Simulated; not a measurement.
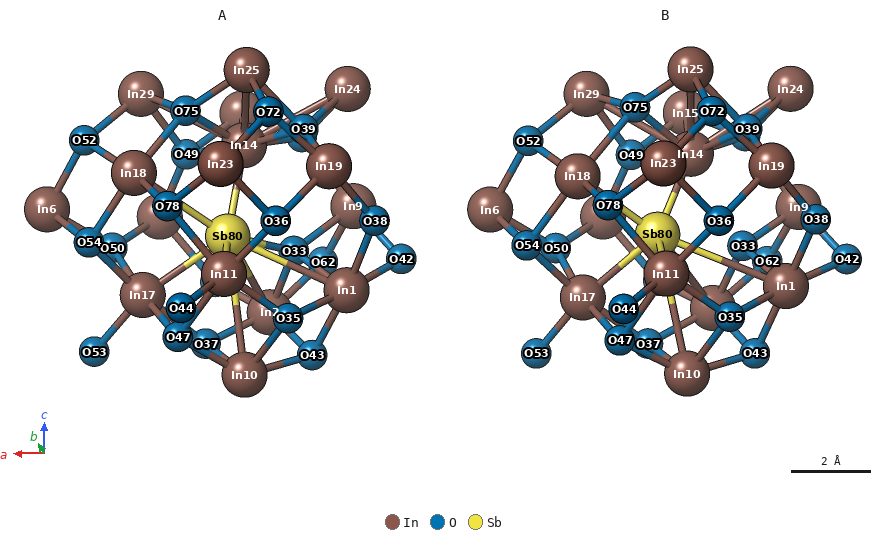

Two geometries of a defect cell of composition In32O47Sb (cell charge −1), drawn at one scale. One is the start of a relaxation, the other its converged end. Style: ball-and-stick. Shown: the atoms within 5.0 Å of the atom that moves most (axes of the cell of the calculation (origin shifted)), from a free direction.

Level of theory: DFT, HSE06, PAW, plane waves. Settings: plane-wave cutoff 420 eV; k-point mesh 1 × 1 × 1; mesh shifted by (0.25, 0.25, 0.25); no spin polarisation; atoms relaxed in a fixed cell; force threshold 0.03 eV/Å; at most 80 steps.

Which one is relaxed?

Answer. Structure B is the relaxed one. The energy falls by 0.352 eV per cell of the calculation in 9 geometry steps. The largest force component goes from 0.21 to 0.0097 eV/Å. The atom that moves furthest is the Sb atom (0.39 Å along [3 2 0]). Largest moves by element: Sb 0.39 Å, O 0.25 Å, In 0.24 Å. The cell doesn't change. Some distances before and after: O–Sb 2.113 → 2.664 Å, In–Sb 3.127 → 2.720 Å, In–O 2.244 → 2.522 Å, In–Sb 3.341 → 3.537 Å. Bond angles that change, for instance: In–Sb–In 77.7° → 88.2°, In–Sb–In 74.8° → 83.1°, In–O–In 110.2° → 102.0°.

Limits of the set-up: the cell is charged, on a uniform background, and energies carry no finite-size correction.

The HSE06 relaxation behind this (80 atoms in its input) needed 1.7 min on one NVIDIA GB200 GPU, with 8 threads of Arm Neoverse V2. Launch command: `dft run in.yaml --threads 8 --pin off --max-ram 118750MiB --runs-dir r --events-out ev --progress --plain --backend cuda --devices 0, --max-vram 170GiB`. The host was shared with other jobs. The program was a development build.
